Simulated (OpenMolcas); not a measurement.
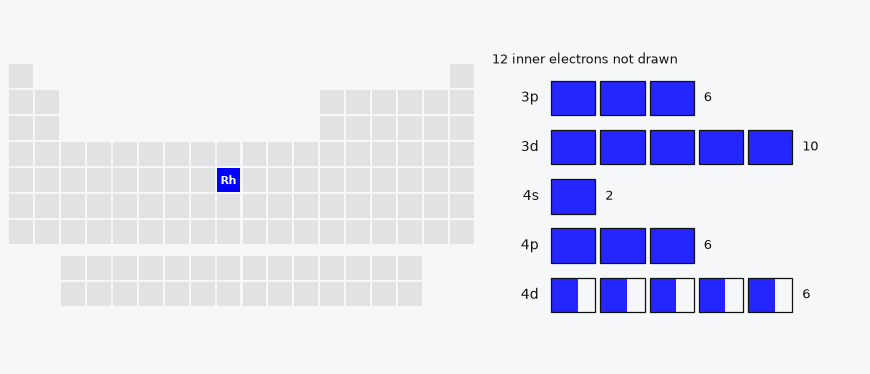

Left, the place of rhodium in the periodic table; right, the outer shells of the leading configuration of the lowest level: a box for each of the 2l + 1 orbitals, shaded by the share of the shell that is filled, with the electron count at the right.

## Multiconfigurational calculation for Rh³⁺ complex (part 1 of 2)

System: Rh³⁺ with 6 ligands (O; octahedron, 2.203 Å), embedded in MgO by model potentials and point charges, whose field is part of the energies.
Method: state-averaged CASSCF, active space 6 electrons in the shell 4d, basis ANO-RCC-VDZP on the metal and ANO-RCC-VDZP on the ligands, DKH2 scalar Hamiltonian, spin-orbit coupling by RASSI with atomic mean-field integrals (OpenMolcas).

## The program's output (extracts)
```
--- SEWARD ---
Basis set label: RH.ANO-RCC...6S5P3D1F.

      Electronic valence basis set:
      ------------------
      Associated Effective Charge  45.000000 au
      Associated Actual Charge     45.000000 au
      Nuclear Model: Point charge

      Shell  nPrim  nBasis  Cartesian Spherical Contaminant
         s      21       6        X
         p      18       5        X
         d      13       3                 X
         f       6       1                 X
                  Relativistic Douglas-Kroll-Hess integrals:
                    - DKH order of Hamiltonian: 2
                    - DKH order of Properties : 0
                  Atomic mean-field integrals
--- RASSCF ---
Wave function specifications:
      -----------------------------

      Number of closed shell electrons          96
      Number of electrons in active shells       6
      Max number of holes in RAS1 space          0
      Max nr of electrons in RAS3 space          0
      Number of inactive orbitals               48
      Number of active orbitals                  5
      Number of secondary orbitals              98
      Spin quantum number                      2.0
      State symmetry                             1
Orbital specifications:
      -----------------------

      Symmetry species                           1   2
                                                ag  au
      Frozen orbitals                            0   0
      Inactive orbitals                         24  24
      Active orbitals                            5   0
      RAS1 orbitals                              0   0
      RAS2 orbitals                              5   0
      RAS3 orbitals                              0   0
      Secondary orbitals                        46  52
      Deleted orbitals                           0   0
      Number of basis functions                 75  76
      Number of CSFs                             5
      Number of root(s) required                 5
      Iter CI   SX   CI       RASSCF       Energy    max ROT     max BLB   max BLB  Level Ln srch  Step   QN
          iter iter root      energy       change     param      element    value   shift minimum  type update
 Nr of preliminary CI iterations:   1
      Total energies have been shifted. Add                -5000.00 au
        1   1    9    0  -237.16628969    0.00E+00  -7.43E-02   11  38 2 -4.62E-01*  1.61   0.00    SX    NO
        2   1   10    0  -238.79307873   -1.63E+00* -9.10E-02   12  32 2  2.53E-01*  1.28   0.00    SX    NO
        3   1   10    0  -239.24736838   -4.54E-01* -7.80E-02   12  32 2  1.27E-01*  1.06   0.00    SX    NO
        4   1   10    0  -239.34975757   -1.02E-01* -4.98E-02   24  34 2  6.14E-02*  0.95   0.00    SX    NO
        5   1    9    0  -239.38471278   -3.50E-02* -5.28E-02   24  34 2  3.34E-02*  0.91   2.43    LS   YES
        6   1    9    0  -239.40255604   -1.78E-02*  2.68E-02   28  34 1 -2.77E-02*  0.86   1.35    QN   YES
        7   1    9    0  -239.40811315   -5.56E-03*  1.30E-02    7  35 2 -1.26E-02*  0.85   1.52    LS   YES
        8   1    9    0  -239.40884051   -7.27E-04* -5.43E-03    7  35 2 -1.57E-02*  0.85   1.07    QN   YES
        9   1    8    0  -239.40969825   -8.58E-04* -3.08E-03   12  32 2 -4.28E-03*  0.85   1.58    LS   YES
       10   1    8    0  -239.40983051   -1.32E-04*  1.90E-03    9  37 2  6.23E-03*  0.85   1.02    QN   YES
       11   1    8    0  -239.40992447   -9.40E-05*  4.26E-03   24  27 1  1.68E-03*  0.85   1.64    QN   YES
       12   1    7    0  -239.40997292   -4.85E-05*  1.87E-03    4  31 1 -9.51E-04*  0.85   1.27    QN   YES
       13   1    7    0  -239.40998115   -8.23E-06*  9.23E-04    9  37 2 -5.54E-04*  0.85   1.47    QN   YES
       14   1    7    0  -239.40998366   -2.51E-06*  2.93E-04   12  32 2  2.04E-04*  0.85   1.33    QN   YES
       15   1    6    0  -239.40998432   -6.64E-07* -2.15E-04   12  32 2  1.48E-04*  0.85   1.30    QN   YES
       16   1    6    0  -239.40998455   -2.24E-07*  1.14E-04    7  35 2  6.72E-05   0.85   1.41    QN   YES
       17   1    6    0  -239.40998461   -6.77E-08*  5.00E-05   17  32 2  4.34E-05   0.85   1.42    QN   YES
       18   1    5    0  -239.40998464   -2.65E-08* -1.30E-05   14  34 2  2.30E-05   0.85   1.11    QN   YES
       19   1    5    0  -239.40998464   -3.61E-09   4.25E-06   13  33 2  6.89E-06   0.85   1.57    QN   YES
      Convergence after 19 iterations
       20   1    5    0  -239.40998464   -7.73E-10   4.25E-06    9  37 2 -2.43E-06   0.85   1.57    QN   YES
      Natural orbitals and occupation numbers for root  1
      sym 1:   2.000000   1.000000   1.000000   1.000000   1.000000
      Natural orbitals and occupation numbers for root  2
      sym 1:   1.000000   1.000000   1.000000   2.000000   1.000000
      Natural orbitals and occupation numbers for root  3
      sym 1:   1.000000   2.000000   1.000000   1.000000   1.000000
::    RASSCF root number  1 Total energy:  -5239.45126551
::    RASSCF root number  2 Total energy:  -5239.45126551
::    RASSCF root number  3 Total energy:  -5239.45126551
::    RASSCF root number  4 Total energy:  -5239.34806335
::    RASSCF root number  5 Total energy:  -5239.34806335
--- RASSCF ---
Wave function specifications:
      -----------------------------

      Number of closed shell electrons          96
      Number of electrons in active shells       6
      Max number of holes in RAS1 space          0
      Max nr of electrons in RAS3 space          0
      Number of inactive orbitals               48
      Number of active orbitals                  5
      Number of secondary orbitals              98
      Spin quantum number                      1.0
      State symmetry                             1
Orbital specifications:
      -----------------------

      Symmetry species                           1   2
                                                ag  au
      Frozen orbitals                            0   0
      Inactive orbitals                         24  24
      Active orbitals                            5   0
      RAS1 orbitals                              0   0
      RAS2 orbitals                              5   0
      RAS3 orbitals                              0   0
      Secondary orbitals                        46  52
      Deleted orbitals                           0   0
      Number of basis functions                 75  76
      Number of CSFs                            45
      Number of root(s) required                45
      Iter CI   SX   CI       RASSCF       Energy    max ROT     max BLB   max BLB  Level Ln srch  Step   QN
          iter iter root      energy       change     param      element    value   shift minimum  type update
 Nr of preliminary CI iterations:   1
      Total energies have been shifted. Add                -5000.00 au
        1   1    9    0  -239.31162983    0.00E+00  -1.33E-02   28  34 1 -1.29E-02*  0.85   0.00    SX    NO
        2   1    9    0  -239.31322742   -1.60E-03*  9.50E-03   28  34 1 -8.11E-03*  0.84   0.00    SX    NO
        3   1    9    0  -239.31399583   -7.68E-04* -7.13E-03   20  28 1 -5.95E-03*  0.84   0.00    SX    NO
        4   1    8    0  -239.31439521   -3.99E-04* -5.38E-03   20  28 1 -4.48E-03*  0.84   0.00    SX    NO
        5   1    8    0  -239.31461100   -2.16E-04* -7.81E-03   20  28 1 -3.42E-03*  0.83   2.50    LS   YES
        6   1    8    0  -239.31481020   -1.99E-04* -7.36E-03   18  30 1 -1.91E-03*  0.83   1.97    LS   YES
        7   1    7    0  -239.31487404   -6.38E-05*  9.70E-04   18  30 1 -1.68E-03*  0.83   1.03    QN   YES
        8   1    7    0  -239.31488671   -1.27E-05*  1.44E-03   18  30 1 -1.05E-03*  0.83   2.50    LS   YES
        9   1    7    0  -239.31489677   -1.01E-05*  1.24E-03   28  34 1  4.89E-04*  0.83   1.45    QN   YES
       10   1    7    0  -239.31490003   -3.26E-06* -5.65E-04   17  29 1  2.56E-04*  0.83   1.12    QN   YES
       11   1    6    0  -239.31490077   -7.31E-07*  3.65E-04   18  30 1  2.44E-04*  0.83   1.41    QN   YES
       12   1    5    0  -239.31490108   -3.13E-07*  5.08E-05   18  30 1  1.11E-04*  0.83   1.14    QN   YES
       13   1    5    0  -239.31490110   -2.14E-08* -2.73E-05   18  30 1  4.56E-05   0.83   1.40    QN   YES
       14   1    5    0  -239.31490111   -9.23E-09  -6.48E-06   22  34 2  8.42E-06   0.83   1.05    QN   YES
      Convergence after 14 iterations
       15   1    5    0  -239.31490111   -5.11E-09  -6.48E-06   17  33 2 -3.78E-06   0.83   1.05    QN   YES
      Natural orbitals and occupation numbers for root  1
      sym 1:   1.983624   1.009655   1.011923   1.983339   0.011459
      Natural orbitals and occupation numbers for root  2
      sym 1:   1.009655   1.983624   1.983339   1.011923   0.011459
      Natural orbitals and occupation numbers for root  3
      sym 1:   0.011166   1.011639   1.983623   1.983623   1.009949
::    RASSCF root number  1 Total energy:  -5239.48086808
::    RASSCF root number  2 Total energy:  -5239.48086808
::    RASSCF root number  3 Total energy:  -5239.48086808
::    RASSCF root number  4 Total energy:  -5239.45759637
::    RASSCF root number  5 Total energy:  -5239.45759637
::    RASSCF root number  6 Total energy:  -5239.45759637
::    RASSCF root number  7 Total energy:  -5239.38574028
::    RASSCF root number  8 Total energy:  -5239.38574028
::    RASSCF root number  9 Total energy:  -5239.38574028
::    RASSCF root number 10 Total energy:  -5239.38384103
::    RASSCF root number 11 Total energy:  -5239.38384103
::    RASSCF root number 12 Total energy:  -5239.38384103
::    RASSCF root number 13 Total energy:  -5239.37120639
::    RASSCF root number 14 Total energy:  -5239.37120639
::    RASSCF root number 15 Total energy:  -5239.37120639
::    RASSCF root number 16 Total energy:  -5239.36991993
::    RASSCF root number 17 Total energy:  -5239.36991993
::    RASSCF root number 18 Total energy:  -5239.36066863
::    RASSCF root number 19 Total energy:  -5239.36066863
::    RASSCF root number 20 Total energy:  -5239.36066863
::    RASSCF root number 21 Total energy:  -5239.32172944
::    RASSCF root number 22 Total energy:  -5239.30341626
::    RASSCF root number 23 Total energy:  -5239.30341626
::    RASSCF root number 24 Total energy:  -5239.30341626
::    RASSCF root number 25 Total energy:  -5239.28396184
::    RASSCF root number 26 Total energy:  -5239.28396184
::    RASSCF root number 27 Total energy:  -5239.27403415
::    RASSCF root number 28 Total energy:  -5239.27403415
::    RASSCF root number 29 Total energy:  -5239.27403415
::    RASSCF root number 30 Total energy:  -5239.27191831
--- RASSCF ---
Wave function specifications:
      -----------------------------

      Number of closed shell electrons          96
      Number of electrons in active shells       6
      Max number of holes in RAS1 space          0
      Max nr of electrons in RAS3 space          0
      Number of inactive orbitals               48
      Number of active orbitals                  5
      Number of secondary orbitals              98
      Spin quantum number                      0.0
      State symmetry                             1
Orbital specifications:
      -----------------------

      Symmetry species                           1   2
                                                ag  au
      Frozen orbitals                            0   0
      Inactive orbitals                         24  24
      Active orbitals                            5   0
      RAS1 orbitals                              0   0
      RAS2 orbitals                              5   0
      RAS3 orbitals                              0   0
      Secondary orbitals                        46  52
      Deleted orbitals                           0   0
      Number of basis functions                 75  76
      Number of CSFs                            50
      Number of root(s) required                50
      Iter CI   SX   CI       RASSCF       Energy    max ROT     max BLB   max BLB  Level Ln srch  Step   QN
          iter iter root      energy       change     param      element    value   shift minimum  type update
 Nr of preliminary CI iterations:   1
      Total energies have been shifted. Add                -5000.00 au
        1   1    9    0  -239.26902989    0.00E+00  -6.87E-03   28  34 1 -5.88E-03*  0.82   0.00    SX    NO
        2   1    8    0  -239.26943859   -4.09E-04* -4.71E-03   28  34 1 -4.08E-03*  0.82   0.00    SX    NO
        3   1    8    0  -239.26963410   -1.96E-04* -3.62E-03   21  28 1 -3.04E-03*  0.82   0.00    SX    NO
        4   1    8    0  -239.26973624   -1.02E-04* -2.72E-03   21  28 1 -2.28E-03*  0.82   0.00    SX    NO
        5   1    7    0  -239.26979210   -5.59E-05* -4.01E-03   21  28 1 -1.76E-03*  0.82   2.50    LS   YES
        6   1    7    0  -239.26984492   -5.28E-05* -3.93E-03   18  30 1 -9.87E-04*  0.81   1.99    LS   YES
        7   1    7    0  -239.26986241   -1.75E-05*  5.54E-04   18  30 1 -7.93E-04*  0.81   1.02    QN   YES
        8   1    7    0  -239.26986628   -3.87E-06*  8.28E-04   18  30 1 -5.35E-04*  0.81   2.50    LS   YES
        9   1    7    0  -239.26986929   -3.01E-06*  8.30E-04   17  29 1  3.53E-04*  0.81   1.40    QN   YES
       10   1    6    0  -239.26987015   -8.57E-07* -1.45E-04   16  34 2 -1.76E-04*  0.81   1.00    QN   YES
       11   1    6    0  -239.26987030   -1.50E-07*  1.19E-04   18  30 1  1.08E-04*  0.81   1.37    QN   YES
       12   1    5    0  -239.26987035   -5.72E-08* -1.66E-05   18  30 1  3.71E-05   0.81   1.10    QN   YES
       13   1    4    0  -239.26987036   -8.71E-09   9.91E-06   18  30 1  1.63E-05   0.81   1.03    QN   YES
      Convergence after 13 iterations
       14   1    4    0  -239.26987036    7.28E-12   9.91E-06   23  32 2  3.10E-06   0.81   1.03    QN   YES
      Natural orbitals and occupation numbers for root  1
      sym 1:   0.013340   1.991106   1.991106   1.991106   0.013340
      Natural orbitals and occupation numbers for root  2
      sym 1:   0.013009   1.993652   1.003807   1.991393   0.998140
      Natural orbitals and occupation numbers for root  3
      sym 1:   0.998133   1.993652   1.991386   1.003814   0.013015
::    RASSCF root number  1 Total energy:  -5239.54719878
::    RASSCF root number  2 Total energy:  -5239.45555079
::    RASSCF root number  3 Total energy:  -5239.45555079
::    RASSCF root number  4 Total energy:  -5239.45555079
::    RASSCF root number  5 Total energy:  -5239.41509133
::    RASSCF root number  6 Total energy:  -5239.41509133
::    RASSCF root number  7 Total energy:  -5239.41509133
::    RASSCF root number  8 Total energy:  -5239.35553684
::    RASSCF root number  9 Total energy:  -5239.35553684
::    RASSCF root number 10 Total energy:  -5239.35553684
::    RASSCF root number 11 Total energy:  -5239.35214893
::    RASSCF root number 12 Total energy:  -5239.35214893
::    RASSCF root number 13 Total energy:  -5239.34802961
::    RASSCF root number 14 Total energy:  -5239.32830401
::    RASSCF root number 15 Total energy:  -5239.32830401
::    RASSCF root number 16 Total energy:  -5239.32830401
::    RASSCF root number 17 Total energy:  -5239.32684995
::    RASSCF root number 18 Total energy:  -5239.32684995
::    RASSCF root number 19 Total energy:  -5239.32684995
::    RASSCF root number 20 Total energy:  -5239.32147191
::    RASSCF root number 21 Total energy:  -5239.29084680
::    RASSCF root number 22 Total energy:  -5239.29084680
::    RASSCF root number 23 Total energy:  -5239.27265473
::    RASSCF root number 24 Total energy:  -5239.27265473
::    RASSCF root number 25 Total energy:  -5239.27265473
::    RASSCF root number 26 Total energy:  -5239.25089264
::    RASSCF root number 27 Total energy:  -5239.25089264
::    RASSCF root number 28 Total energy:  -5239.24250319
::    RASSCF root number 29 Total energy:  -5239.23910043
::    RASSCF root number 30 Total energy:  -5239.23818013
```

(Continued in part 2.) Outcome of the run: converged.

Timing: the OpenMolcas run behind this (19 atoms in its input) took 72 s of wall time on one thread of Intel Xeon Platinum 8259CL (Skylake/Cascade Lake). Command: `OMP_NUM_THREADS=1 MOLCAS_MEM=2457 MOLCAS_PROJECT=a pymolcas a.inp > a.log`. The host was shared, so the time is rough.
